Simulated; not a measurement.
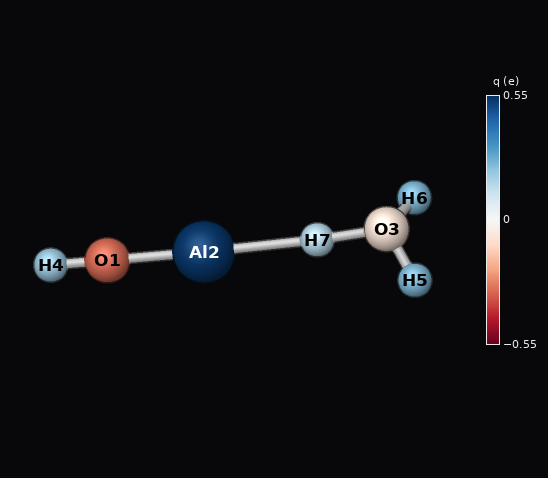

Atoms are coloured by their Mulliken charges. The species has charge +1 and is a spin singlet. The computed structure is the end point of a PBE-D4/def2-SVP optimisation. No frequency run is at hand to confirm it as a minimum. Properties computed with RKS PBE-D4/def2-SVP.

Give the Mulliken charges atom by atom.

| atom | value (e) |
| --- | --- |
| O1 | −0.31 |
| Al2 | 0.53 |
| O3 | −0.06 |
| H4 | 0.20 |
| H5 | 0.24 |
| H6 | 0.24 |
| H7 | 0.15 |

Mulliken values depend strongly on the basis set and can even reverse the polarity of a bond.

Timing: the run behind this (7 atoms in its input) took 19 s of wall time on 2 threads of Arm Neoverse V1. The host was shared, and the program was a development build.
